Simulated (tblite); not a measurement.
## Run report: BSi₂H₆, geometry relaxation

BSi₂H₆, multiplicity 2, computed with GFN2-xTB geometry optimisation, gas phase (tblite 0.8.0).

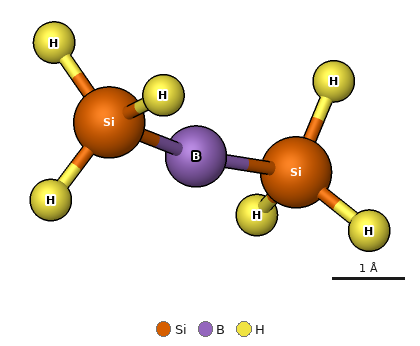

Figure 1. The input geometry (ball-and-stick view, seen at a tilt).

Input file:
```
{"job": {"kind": "relax", "xc": "GFN2-xTB", "basis": "xTB"}, "charge": 0, "multiplicity": 2}
Si    -1.808976    -2.201349    -0.769484
B     -1.315878    -0.338360    -0.373016
Si    -0.808572     1.401190     0.343820
H     -1.530170    -2.462291    -2.106263
H     -3.206920    -2.338490    -0.506683
H     -1.099327    -3.058771     0.094388
H     -1.438507     1.612277     1.612350
H     -1.264919     2.436196    -0.539001
H      0.589708     1.482079     0.478936
```

The first line tells a small driver script what to run in tblite; the rest is the geometry in Å.

Hardware: 1 CPU thread, shared host.

Launch command:
```bash
OMP_NUM_THREADS=1 python <driver script> task.json out
```

The program's output:
```
step      E/eV     max force
  0    -207.08594    2.757
  1    -207.31679    1.230
  2    -207.38444    0.245
  3    -207.38827    0.213
  4    -207.39788    0.322
  5    -207.40756    0.282
  6    -207.41633    0.269
  7    -207.42212    0.205
  8    -207.42605    0.234
  9    -207.42875    0.224
 10    -207.43064    0.116
 11    -207.43138    0.060
 12    -207.43167    0.043
 13    -207.43194    0.055
 14    -207.43227    0.060
 15    -207.43266    0.064
 16    -207.43311    0.064
 17    -207.43355    0.063
 18    -207.43387    0.045
 19    -207.43408    0.048
 20    -207.43430    0.046
 21    -207.43460    0.070
 22    -207.43498    0.077
 23    -207.43530    0.048
 24    -207.43543    0.023
 25    -207.43546    0.019
 26    -207.43549    0.020
 27    -207.43554    0.025
 28    -207.43565    0.046
 29    -207.43582    0.059
 30    -207.43599    0.047
 31    -207.43610    0.024
 32    -207.43617    0.026
 33    -207.43626    0.040
 34    -207.43644    0.069
 35    -207.43672    0.083
 36    -207.43697    0.061
 37    -207.43709    0.021
 38    -207.43712    0.019
 39    -207.43714    0.018
 40    -207.43720    0.026
 41    -207.43728    0.034
 42    -207.43738    0.029
 43    -207.43744    0.019
 44    -207.43746    0.017
 45    -207.43749    0.022
 46    -207.43755    0.036
 47    -207.43766    0.047
 48    -207.43781    0.043
 49    -207.43790    0.021
 50    -207.43794    0.013
 51    -207.43795    0.013
 52    -207.43797    0.012
 53    -207.43800    0.016
 54    -207.43803    0.015
 55    -207.43804    0.007
```

Trajectory as extended XYZ (Å, eV, eV/Å), 29 frames, from step=0 to step=55:
```
9
Properties=species:S:1:pos:R:3:forces:R:3 step=0 energy=-207.08594
Si   -1.8090   -2.2013   -0.7695    0.0700   2.5260   1.1010
B    -1.3159   -0.3384   -0.3730   -0.0370  -0.1940   0.1260
Si   -0.8086    1.4012    0.3438   -1.1040  -1.5650  -0.7870
H    -1.5302   -2.4623   -2.1063    0.3190  -0.7150  -1.8400
H    -3.2069   -2.3385   -0.5067   -0.8770  -0.2810   0.0770
H    -1.0993   -3.0588    0.0944    0.6450  -1.1370   0.7030
H    -1.4385    1.6123    1.6123   -0.2770   0.2990   0.7940
H    -1.2649    2.4362   -0.5390   -0.1460   0.8120  -0.3720
H     0.5897    1.4821    0.4789    1.4080   0.2560   0.1990
9
Properties=species:S:1:pos:R:3:forces:R:3 step=2 energy=-207.38444
Si   -1.8015   -2.1339   -0.7465    0.0300  -0.0320  -0.0400
B    -1.3167   -0.3424   -0.3684    0.0180   0.1050   0.0730
Si   -0.8338    1.3583    0.3222    0.0020   0.0620  -0.0200
H    -1.5237   -2.4837   -2.1492   -0.0300  -0.2360  -0.0560
H    -3.2340   -2.3481   -0.5048   -0.1080  -0.1080  -0.0340
H    -1.0831   -3.0912    0.1111    0.0030  -0.2110  -0.0560
H    -1.4457    1.6222    1.6352    0.0190   0.1150   0.0890
H    -1.2685    2.4614   -0.5489    0.0310   0.2210   0.0140
H     0.6235    1.4899    0.4844    0.0340   0.0830   0.0300
9
Properties=species:S:1:pos:R:3:forces:R:3 step=4 energy=-207.39788
Si   -1.7988   -2.1317   -0.7479   -0.0490  -0.2090  -0.0440
B    -1.3160   -0.3366   -0.3627   -0.0360  -0.0920  -0.0010
Si   -0.8353    1.3626    0.3198    0.0490   0.3020   0.1010
H    -1.5259   -2.5050   -2.1564   -0.0520  -0.1430   0.1060
H    -3.2437   -2.3576   -0.5078    0.1130  -0.0410  -0.0590
H    -1.0820   -3.1108    0.1071   -0.0810  -0.0530  -0.1480
H    -1.4443    1.6326    1.6436    0.0690   0.0800  -0.0500
H    -1.2659    2.4814   -0.5479    0.0650   0.0970   0.0900
H     0.6284    1.4975    0.4872   -0.0790   0.0590   0.0060
9
Properties=species:S:1:pos:R:3:forces:R:3 step=6 energy=-207.41633
Si   -1.7976   -2.1438   -0.7537   -0.0430  -0.0950   0.0150
B    -1.3169   -0.3312   -0.3518   -0.0530  -0.1650  -0.0090
Si   -0.8350    1.3902    0.3223   -0.0350   0.0780   0.0420
H    -1.5339   -2.5534   -2.1604   -0.0530  -0.0230   0.1900
H    -3.2518   -2.3774   -0.5177    0.2600   0.0290  -0.0610
H    -1.0867   -3.1492    0.0882   -0.1230   0.0700  -0.1700
H    -1.4365    1.6574    1.6546    0.0780   0.0660  -0.1230
H    -1.2561    2.5243   -0.5390    0.0780  -0.0030   0.1310
H     0.6309    1.5156    0.4926   -0.1080   0.0430  -0.0160
9
Properties=species:S:1:pos:R:3:forces:R:3 step=8 energy=-207.42605
Si   -1.7983   -2.1551   -0.7563    0.0590   0.1260   0.0330
B    -1.3198   -0.3350   -0.3453   -0.0160  -0.0340   0.0330
Si   -0.8372    1.4062    0.3245   -0.0760  -0.2070  -0.0790
H    -1.5414   -2.5813   -2.1518   -0.0230  -0.0010   0.0660
H    -3.2422   -2.3867   -0.5264    0.0880   0.0230  -0.0190
H    -1.0962   -3.1668    0.0683   -0.0450  -0.0040  -0.0550
H    -1.4280    1.6752    1.6540    0.0230   0.0700  -0.0410
H    -1.2462    2.5479   -0.5265    0.0460   0.0030   0.0830
H     0.6258    1.5281    0.4946   -0.0550   0.0250  -0.0210
9
Properties=species:S:1:pos:R:3:forces:R:3 step=10 energy=-207.43064
Si   -1.7951   -2.1529   -0.7552    0.0730   0.0600  -0.0060
B    -1.3223   -0.3401   -0.3412    0.0100   0.0570   0.0370
Si   -0.8427    1.4007    0.3213   -0.0210  -0.1060  -0.0420
H    -1.5458   -2.5908   -2.1431    0.0040   0.0050  -0.0340
H    -3.2312   -2.3879   -0.5310   -0.0560   0.0200   0.0150
H    -1.1033   -3.1724    0.0567    0.0200  -0.0620   0.0280
H    -1.4229    1.6862    1.6497   -0.0080   0.0430  -0.0040
H    -1.2392    2.5556   -0.5156    0.0160  -0.0060   0.0350
H     0.6190    1.5340    0.4935   -0.0380  -0.0100  -0.0290
9
Properties=species:S:1:pos:R:3:forces:R:3 step=12 energy=-207.43167
Si   -1.7916   -2.1499   -0.7550    0.0140  -0.0360  -0.0050
B    -1.3227   -0.3397   -0.3392   -0.0020  -0.0020   0.0070
Si   -0.8448    1.3956    0.3193   -0.0010   0.0310   0.0220
H    -1.5464   -2.5918   -2.1428    0.0090   0.0160  -0.0270
H    -3.2308   -2.3867   -0.5312   -0.0100   0.0350   0.0100
H    -1.1039   -3.1759    0.0557    0.0120  -0.0350   0.0160
H    -1.4223    1.6902    1.6482   -0.0070   0.0250  -0.0130
H    -1.2370    2.5562   -0.5117    0.0080  -0.0110   0.0190
H     0.6159    1.5344    0.4917   -0.0230  -0.0230  -0.0290
9
Properties=species:S:1:pos:R:3:forces:R:3 step=14 energy=-207.43227
Si   -1.7883   -2.1513   -0.7553   -0.0210  -0.0450   0.0130
B    -1.3229   -0.3393   -0.3371   -0.0110  -0.0550  -0.0080
Si   -0.8463    1.3951    0.3199   -0.0180   0.0340   0.0270
H    -1.5460   -2.5916   -2.1454    0.0090   0.0200  -0.0050
H    -3.2317   -2.3831   -0.5305    0.0440   0.0400   0.0020
H    -1.1032   -3.1816    0.0564   -0.0060  -0.0050  -0.0100
H    -1.4226    1.6951    1.6467   -0.0130   0.0210   0.0100
H    -1.2351    2.5564   -0.5079   -0.0060   0.0150  -0.0090
H     0.6125    1.5328    0.4883    0.0210  -0.0240  -0.0190
9
Properties=species:S:1:pos:R:3:forces:R:3 step=16 energy=-207.43311
Si   -1.7840   -2.1569   -0.7550   -0.0100  -0.0060   0.0110
B    -1.3241   -0.3424   -0.3340   -0.0010  -0.0390   0.0050
Si   -0.8503    1.3955    0.3223   -0.0270  -0.0260  -0.0090
H    -1.5447   -2.5897   -2.1490    0.0080   0.0120   0.0190
H    -3.2294   -2.3742   -0.5292    0.0420   0.0250   0.0010
H    -1.1028   -3.1913    0.0562   -0.0160   0.0050  -0.0270
H    -1.4241    1.7049    1.6452   -0.0210   0.0160   0.0490
H    -1.2324    2.5582   -0.5025   -0.0250   0.0400  -0.0440
H     0.6084    1.5283    0.4811    0.0500  -0.0270  -0.0040
9
Properties=species:S:1:pos:R:3:forces:R:3 step=18 energy=-207.43387
Si   -1.7803   -2.1623   -0.7542    0.0250   0.0330  -0.0070
B    -1.3250   -0.3476   -0.3307    0.0170   0.0190   0.0300
Si   -0.8556    1.3944    0.3241   -0.0060  -0.0190  -0.0210
H    -1.5429   -2.5863   -2.1513    0.0060  -0.0030   0.0240
H    -3.2250   -2.3638   -0.5276   -0.0050   0.0010   0.0060
H    -1.1033   -3.1995    0.0547   -0.0130  -0.0080  -0.0260
H    -1.4271    1.7146    1.6468   -0.0060   0.0000   0.0300
H    -1.2318    2.5613   -0.5005   -0.0250   0.0110  -0.0360
H     0.6073    1.5216    0.4739    0.0070  -0.0340   0.0020
9
Properties=species:S:1:pos:R:3:forces:R:3 step=20 energy=-207.43430
Si   -1.7777   -2.1625   -0.7540    0.0130   0.0280  -0.0010
B    -1.3243   -0.3493   -0.3276    0.0180   0.0280   0.0300
Si   -0.8583    1.3936    0.3239    0.0050   0.0410   0.0070
H    -1.5413   -2.5843   -2.1509    0.0070  -0.0100   0.0070
H    -3.2230   -2.3589   -0.5264   -0.0080  -0.0020   0.0030
H    -1.1042   -3.2029    0.0525   -0.0070  -0.0140  -0.0190
H    -1.4289    1.7181    1.6496    0.0170  -0.0110  -0.0190
H    -1.2337    2.5629   -0.5029   -0.0110  -0.0280  -0.0080
H     0.6079    1.5157    0.4710   -0.0330  -0.0320   0.0000
9
Properties=species:S:1:pos:R:3:forces:R:3 step=22 energy=-207.43498
Si   -1.7721   -2.1604   -0.7537   -0.0260   0.0030   0.0200
B    -1.3214   -0.3496   -0.3192    0.0060   0.0020   0.0140
Si   -0.8628    1.3959    0.3242    0.0010   0.0690   0.0340
H    -1.5382   -2.5825   -2.1495    0.0070  -0.0080  -0.0170
H    -3.2199   -2.3507   -0.5242    0.0170   0.0040  -0.0060
H    -1.1068   -3.2108    0.0463    0.0000  -0.0060  -0.0100
H    -1.4302    1.7239    1.6526    0.0320  -0.0080  -0.0490
H    -1.2378    2.5637   -0.5073    0.0000  -0.0440   0.0120
H     0.6055    1.5030    0.4659   -0.0370  -0.0120   0.0020
9
Properties=species:S:1:pos:R:3:forces:R:3 step=24 energy=-207.43543
Si   -1.7681   -2.1592   -0.7526   -0.0180  -0.0070   0.0090
B    -1.3190   -0.3497   -0.3115   -0.0030  -0.0110   0.0070
Si   -0.8668    1.3997    0.3258   -0.0040   0.0060   0.0080
H    -1.5355   -2.5816   -2.1492    0.0030   0.0010  -0.0130
H    -3.2164   -2.3434   -0.5230    0.0080   0.0030  -0.0070
H    -1.1090   -3.2183    0.0408    0.0030   0.0020  -0.0020
H    -1.4296    1.7296    1.6524    0.0180   0.0110  -0.0090
H    -1.2403    2.5627   -0.5090   -0.0050  -0.0140  -0.0030
H     0.6012    1.4927    0.4614   -0.0020   0.0080   0.0090
9
Properties=species:S:1:pos:R:3:forces:R:3 step=26 energy=-207.43549
Si   -1.7687   -2.1596   -0.7522    0.0030  -0.0020  -0.0070
B    -1.3192   -0.3502   -0.3108   -0.0010  -0.0050   0.0090
Si   -0.8670    1.4000    0.3262    0.0010  -0.0140  -0.0060
H    -1.5354   -2.5815   -2.1498    0.0000   0.0040   0.0000
H    -3.2161   -2.3430   -0.5233   -0.0100  -0.0010  -0.0040
H    -1.1088   -3.2185    0.0406    0.0030   0.0010   0.0000
H    -1.4285    1.7306    1.6517    0.0090   0.0150   0.0100
H    -1.2404    2.5618   -0.5088   -0.0080  -0.0040  -0.0100
H     0.6006    1.4930    0.4616    0.0040   0.0070   0.0090
9
Properties=species:S:1:pos:R:3:forces:R:3 step=28 energy=-207.43565
Si   -1.7699   -2.1608   -0.7521    0.0340   0.0040  -0.0310
B    -1.3194   -0.3524   -0.3070    0.0020   0.0030   0.0120
Si   -0.8679    1.3995    0.3267    0.0130  -0.0220  -0.0140
H    -1.5345   -2.5805   -2.1514   -0.0060   0.0080   0.0200
H    -3.2163   -2.3418   -0.5249   -0.0320  -0.0090  -0.0020
H    -1.1083   -3.2193    0.0394   -0.0010  -0.0020   0.0000
H    -1.4242    1.7355    1.6518   -0.0040   0.0170   0.0260
H    -1.2428    2.5586   -0.5110   -0.0080  -0.0030  -0.0130
H     0.5997    1.4936    0.4636    0.0020   0.0040   0.0010
9
Properties=species:S:1:pos:R:3:forces:R:3 step=30 energy=-207.43599
Si   -1.7698   -2.1625   -0.7532    0.0360   0.0080  -0.0290
B    -1.3187   -0.3580   -0.2938    0.0050   0.0070   0.0080
Si   -0.8704    1.3985    0.3278    0.0180  -0.0060   0.0060
H    -1.5317   -2.5771   -2.1541   -0.0120   0.0090   0.0240
H    -3.2178   -2.3371   -0.5287   -0.0240  -0.0190  -0.0060
H    -1.1077   -3.2236    0.0344   -0.0080  -0.0020   0.0010
H    -1.4137    1.7506    1.6545   -0.0190   0.0130   0.0200
H    -1.2509    2.5499   -0.5190    0.0010  -0.0140  -0.0050
H     0.5972    1.4918    0.4673    0.0030   0.0050  -0.0180
9
Properties=species:S:1:pos:R:3:forces:R:3 step=32 energy=-207.43617
Si   -1.7680   -2.1624   -0.7547   -0.0080   0.0050   0.0090
B    -1.3178   -0.3602   -0.2866    0.0050   0.0020   0.0050
Si   -0.8711    1.3982    0.3289    0.0030   0.0080   0.0240
H    -1.5308   -2.5749   -2.1543   -0.0080   0.0020  -0.0050
H    -3.2190   -2.3354   -0.5307    0.0140  -0.0150  -0.0130
H    -1.1082   -3.2261    0.0315   -0.0090   0.0000   0.0000
H    -1.4100    1.7582    1.6568   -0.0150   0.0080   0.0000
H    -1.2550    2.5450   -0.5235    0.0070  -0.0190   0.0020
H     0.5962    1.4900    0.4677    0.0110   0.0080  -0.0220
9
Properties=species:S:1:pos:R:3:forces:R:3 step=34 energy=-207.43644
Si   -1.7664   -2.1618   -0.7561   -0.0500   0.0010   0.0470
B    -1.3163   -0.3620   -0.2787    0.0050  -0.0020   0.0070
Si   -0.8706    1.3981    0.3329   -0.0140   0.0080   0.0250
H    -1.5313   -2.5724   -2.1544    0.0020  -0.0040  -0.0360
H    -3.2197   -2.3366   -0.5349    0.0430  -0.0060  -0.0160
H    -1.1097   -3.2282    0.0290   -0.0060   0.0040  -0.0010
H    -1.4082    1.7675    1.6598   -0.0050   0.0030  -0.0140
H    -1.2582    2.5373   -0.5279    0.0070  -0.0130   0.0050
H     0.5968    1.4905    0.4654    0.0170   0.0090  -0.0150
9
Properties=species:S:1:pos:R:3:forces:R:3 step=36 energy=-207.43697
Si   -1.7670   -2.1612   -0.7573   -0.0460  -0.0010   0.0390
B    -1.3131   -0.3679   -0.2582    0.0040  -0.0070   0.0160
Si   -0.8695    1.3967    0.3435   -0.0150   0.0020   0.0010
H    -1.5324   -2.5655   -2.1581    0.0120   0.0010  -0.0330
H    -3.2205   -2.3407   -0.5471    0.0290  -0.0010  -0.0070
H    -1.1125   -3.2315    0.0236   -0.0010   0.0050  -0.0010
H    -1.4010    1.7921    1.6658    0.0050  -0.0070  -0.0200
H    -1.2666    2.5153   -0.5389    0.0030   0.0030   0.0080
H     0.5989    1.4951    0.4617    0.0110   0.0050  -0.0030
9
Properties=species:S:1:pos:R:3:forces:R:3 step=38 energy=-207.43712
Si   -1.7695   -2.1612   -0.7567   -0.0020  -0.0010  -0.0020
B    -1.3124   -0.3703   -0.2518    0.0020  -0.0070   0.0180
Si   -0.8689    1.3956    0.3459    0.0030   0.0000  -0.0090
H    -1.5323   -2.5630   -2.1604    0.0060   0.0090   0.0010
H    -3.2209   -2.3428   -0.5513   -0.0080  -0.0070   0.0000
H    -1.1127   -3.2307    0.0228   -0.0020   0.0010   0.0010
H    -1.3972    1.7985    1.6664   -0.0020  -0.0060  -0.0070
H    -1.2694    2.5079   -0.5422    0.0000   0.0100   0.0040
H     0.5998    1.4984    0.4623    0.0020   0.0010  -0.0040
9
Properties=species:S:1:pos:R:3:forces:R:3 step=40 energy=-207.43720
Si   -1.7709   -2.1615   -0.7564    0.0190  -0.0010  -0.0180
B    -1.3120   -0.3721   -0.2477   -0.0020  -0.0040   0.0130
Si   -0.8690    1.3954    0.3452    0.0140   0.0000  -0.0050
H    -1.5311   -2.5612   -2.1614    0.0010   0.0130   0.0180
H    -3.2215   -2.3434   -0.5522   -0.0190  -0.0090   0.0010
H    -1.1129   -3.2307    0.0224   -0.0030  -0.0030   0.0000
H    -1.3959    1.7997    1.6654   -0.0070  -0.0040   0.0000
H    -1.2703    2.5073   -0.5426    0.0000   0.0090   0.0000
H     0.6000    1.4989    0.4623   -0.0030   0.0000  -0.0080
9
Properties=species:S:1:pos:R:3:forces:R:3 step=42 energy=-207.43738
Si   -1.7725   -2.1618   -0.7562    0.0230  -0.0010  -0.0140
B    -1.3103   -0.3774   -0.2329   -0.0130   0.0030  -0.0010
Si   -0.8682    1.3951    0.3450    0.0160   0.0010   0.0030
H    -1.5280   -2.5543   -2.1628   -0.0020   0.0150   0.0240
H    -3.2234   -2.3463   -0.5559   -0.0140  -0.0070  -0.0020
H    -1.1148   -3.2325    0.0204   -0.0030  -0.0120  -0.0020
H    -1.3947    1.8052    1.6635   -0.0030  -0.0040   0.0050
H    -1.2728    2.5048   -0.5443    0.0020   0.0010  -0.0070
H     0.6012    1.4996    0.4582   -0.0070   0.0030  -0.0060
9
Properties=species:S:1:pos:R:3:forces:R:3 step=44 energy=-207.43746
Si   -1.7719   -2.1616   -0.7564   -0.0010  -0.0010   0.0110
B    -1.3095   -0.3798   -0.2244   -0.0150   0.0060  -0.0050
Si   -0.8674    1.3951    0.3462    0.0000   0.0020   0.0000
H    -1.5267   -2.5497   -2.1625    0.0040   0.0100   0.0040
H    -3.2242   -2.3480   -0.5585    0.0040  -0.0010  -0.0030
H    -1.1166   -3.2347    0.0189   -0.0010  -0.0140  -0.0030
H    -1.3951    1.8091    1.6634    0.0050  -0.0050   0.0020
H    -1.2740    2.5023   -0.5458    0.0040  -0.0030  -0.0060
H     0.6019    1.4997    0.4543    0.0000   0.0060   0.0010
9
Properties=species:S:1:pos:R:3:forces:R:3 step=46 energy=-207.43755
Si   -1.7709   -2.1617   -0.7554   -0.0210  -0.0020   0.0290
B    -1.3109   -0.3810   -0.2183   -0.0090   0.0070  -0.0030
Si   -0.8669    1.3953    0.3475   -0.0170   0.0010  -0.0070
H    -1.5253   -2.5446   -2.1616    0.0110   0.0050  -0.0150
H    -3.2243   -2.3487   -0.5609    0.0140   0.0010  -0.0020
H    -1.1181   -3.2387    0.0169   -0.0010  -0.0100  -0.0040
H    -1.3945    1.8126    1.6639    0.0100  -0.0050  -0.0020
H    -1.2748    2.4993   -0.5483    0.0040  -0.0030  -0.0020
H     0.6020    1.4999    0.4512    0.0090   0.0070   0.0050
9
Properties=species:S:1:pos:R:3:forces:R:3 step=48 energy=-207.43781
Si   -1.7701   -2.1631   -0.7500   -0.0310  -0.0010   0.0290
B    -1.3167   -0.3862   -0.1951    0.0070   0.0050  -0.0020
Si   -0.8667    1.3957    0.3488   -0.0300  -0.0040  -0.0130
H    -1.5176   -2.5254   -2.1598    0.0170   0.0000  -0.0240
H    -3.2251   -2.3511   -0.5688    0.0150  -0.0020   0.0060
H    -1.1227   -3.2529    0.0098   -0.0060   0.0010  -0.0060
H    -1.3891    1.8230    1.6637    0.0110   0.0000  -0.0010
H    -1.2780    2.4910   -0.5567    0.0050  -0.0030   0.0040
H     0.6025    1.5015    0.4431    0.0120   0.0050   0.0060
9
Properties=species:S:1:pos:R:3:forces:R:3 step=50 energy=-207.43794
Si   -1.7715   -2.1640   -0.7462   -0.0050   0.0010  -0.0020
B    -1.3197   -0.3898   -0.1816    0.0100  -0.0010  -0.0070
Si   -0.8675    1.3955    0.3474   -0.0070  -0.0010   0.0000
H    -1.5118   -2.5141   -2.1595    0.0100   0.0030  -0.0020
H    -3.2260   -2.3528   -0.5725   -0.0030  -0.0080   0.0090
H    -1.1252   -3.2597    0.0057   -0.0080   0.0000  -0.0020
H    -1.3844    1.8274    1.6625    0.0030   0.0050   0.0040
H    -1.2801    2.4872   -0.5611    0.0030   0.0000   0.0010
H     0.6027    1.5029    0.4402   -0.0030   0.0010  -0.0010
9
Properties=species:S:1:pos:R:3:forces:R:3 step=52 energy=-207.43797
Si   -1.7723   -2.1640   -0.7461    0.0050   0.0000  -0.0110
B    -1.3190   -0.3900   -0.1821    0.0040  -0.0020  -0.0080
Si   -0.8682    1.3955    0.3468    0.0080   0.0010   0.0070
H    -1.5107   -2.5140   -2.1597    0.0050   0.0060   0.0070
H    -3.2263   -2.3534   -0.5715   -0.0070  -0.0070   0.0070
H    -1.1258   -3.2595    0.0055   -0.0070  -0.0030   0.0000
H    -1.3840    1.8271    1.6624    0.0000   0.0040   0.0030
H    -1.2798    2.4881   -0.5608    0.0010   0.0010  -0.0020
H     0.6024    1.5029    0.4406   -0.0090   0.0000  -0.0030
9
Properties=species:S:1:pos:R:3:forces:R:3 step=54 energy=-207.43803
Si   -1.7732   -2.1642   -0.7455    0.0060  -0.0010  -0.0090
B    -1.3185   -0.3904   -0.1814   -0.0040  -0.0010  -0.0040
Si   -0.8689    1.3956    0.3467    0.0130   0.0010   0.0060
H    -1.5070   -2.5102   -2.1592   -0.0010   0.0040   0.0060
H    -3.2271   -2.3561   -0.5701   -0.0010  -0.0020   0.0010
H    -1.1286   -3.2622    0.0042   -0.0040  -0.0030   0.0020
H    -1.3833    1.8279    1.6628   -0.0010   0.0020  -0.0010
H    -1.2788    2.4885   -0.5612   -0.0040   0.0010  -0.0010
H     0.6018    1.5037    0.4387   -0.0060  -0.0010  -0.0010
9
Properties=species:S:1:pos:R:3:forces:R:3 step=55 energy=-207.43804
Si   -1.7733   -2.1644   -0.7451    0.0030  -0.0010  -0.0030
B    -1.3188   -0.3907   -0.1800   -0.0030   0.0000  -0.0010
Si   -0.8687    1.3956    0.3471    0.0070   0.0010   0.0020
H    -1.5058   -2.5078   -2.1587   -0.0010   0.0010   0.0010
H    -3.2273   -2.3572   -0.5704    0.0020  -0.0010   0.0000
H    -1.1297   -3.2638    0.0035   -0.0030  -0.0010   0.0020
H    -1.3830    1.8287    1.6630    0.0000   0.0010  -0.0020
H    -1.2787    2.4878   -0.5619   -0.0040   0.0010   0.0010
H     0.6016    1.5041    0.4376   -0.0010  -0.0010   0.0010
```

Key numbers:

- outcome: converged
- total energy: −207.4380 eV
- wall time: 0.58 s
- peak memory: 0.18 GiB

Hardware: one thread of Arm Neoverse V2. The machine was shared with other jobs.
